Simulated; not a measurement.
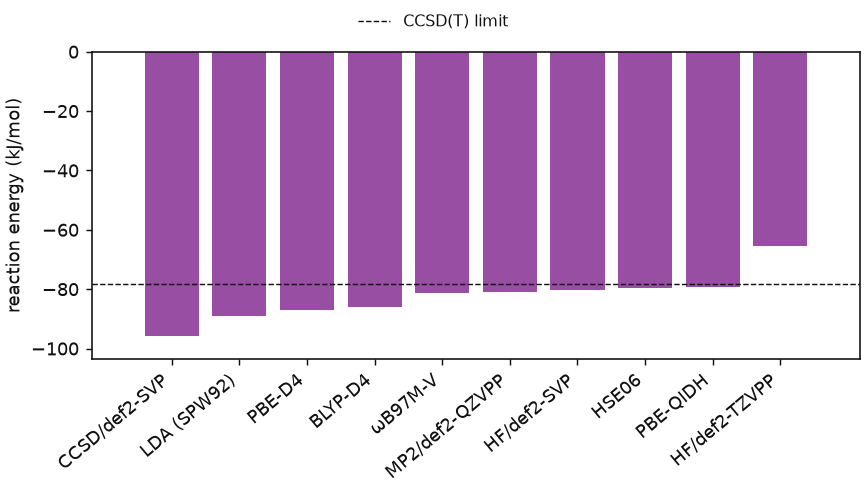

Electronic reaction energy of SiNH₂Cl₃ (N[Si](Cl)(Cl)Cl) + C₃H₈BCl (CC(C)BCl) → C₃H₇Cl₃Si (CC(C)[Si](Cl)(Cl)Cl) + BNH₃Cl (NBCl) (SMILES in brackets) at several levels (functionals in def2-TZVPP unless a basis is named), isolated molecules at PBE0-D4 triple-zeta geometries, minima by their frequencies, no zero-point or thermal terms. The line is frozen-core CCSD(T) at the basis limit (MP2 extrapolated from triple and quadruple zeta, plus CCSD(T) less MP2 in a smaller set). PBE-QIDH holds a correlation term that converges slowly with the basis, so part of the distance to the limit is basis error. No dispersion term is added to HSE06 and PBE-QIDH. The distance of CCSD/def2-SVP, MP2/def2-QZVPP and HF/def2-SVP to the limit includes basis error.

Q: Which level comes closest to the line (CCSD(T) limit), and which misses most?

A: Closest PBE-QIDH (−79.4 kJ/mol), against −78.2 kJ/mol; farthest CCSD/def2-SVP (−95.9 kJ/mol).

Q: Give the values.

A:
```csv
level,kJ/mol,less CCSD(T) limit
CCSD/def2-SVP,−95.9,−17.6
LDA (SPW92),−88.9,−10.6
PBE-D4,−87.1,−8.8
BLYP-D4,−85.9,−7.6
ωB97M-V,−81.4,−3.1
MP2/def2-QZVPP,−81.1,−2.8
HF/def2-SVP,−80.2,−2.0
HSE06,−79.7,−1.5
PBE-QIDH,−79.4,−1.2
HF/def2-TZVPP,−65.4,12.9
CCSD(T) limit,−78.2,0.0
```

Known limits of this run: one conformer of each flexible molecule.
